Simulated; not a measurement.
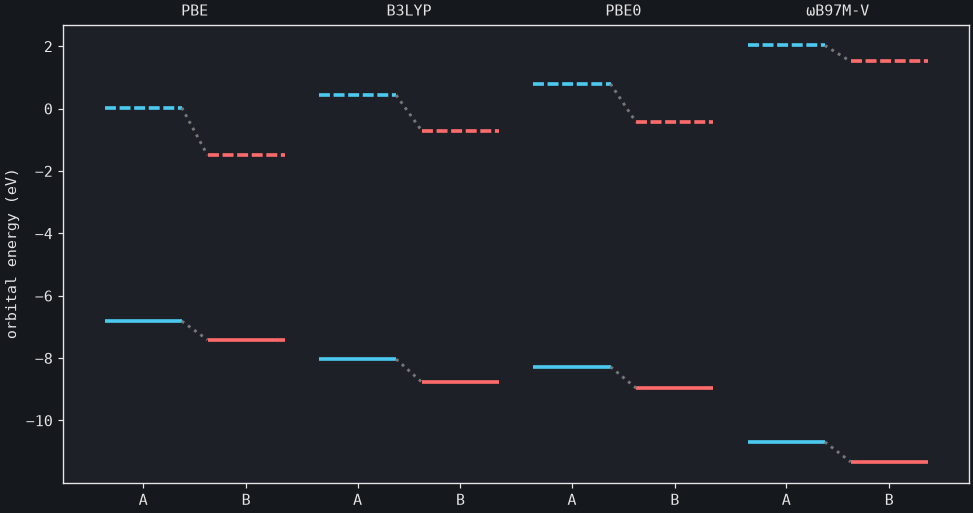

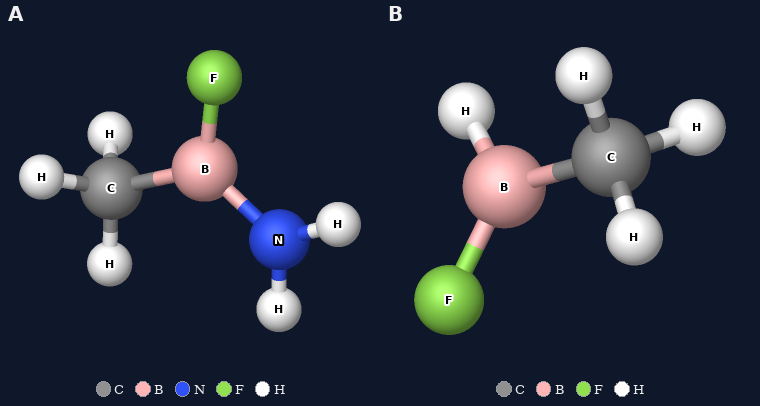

One change: A, CH₅BFN (SMILES CB(N)F), becomes B, CH₄BF (SMILES CBF). NH₂ on B is replaced by H. HOMO (solid) and LUMO (dashed) computed in def2-TZVPP at PBE0-D4/def2-TZVP geometries, both minima by their frequencies, gas phase. Empty levels above zero depend strongly on the basis.

Q: What does the change do to HOMO and LUMO?

A: PBE: the HOMO falls by 0.60 eV, the LUMO falls by 1.52 eV, and the separation goes from 6.85 to 5.92 eV. B3LYP: the HOMO falls by 0.74 eV, the LUMO falls by 1.15 eV, and the separation goes from 8.47 to 8.06 eV. PBE0: the HOMO falls by 0.69 eV, the LUMO falls by 1.24 eV, and the separation goes from 9.07 to 8.52 eV. ωB97M-V: the HOMO falls by 0.64 eV, the LUMO falls by 0.51 eV, and the separation goes from 12.71 to 12.84 eV.

Q: Do the functionals agree on the effect?

A: They agree on the direction for both levels; the HOMO shift lies between −0.74 and −0.60 eV and the LUMO shift between −1.52 and −0.51 eV, while the separations themselves differ by up to 6.9 eV between functionals.
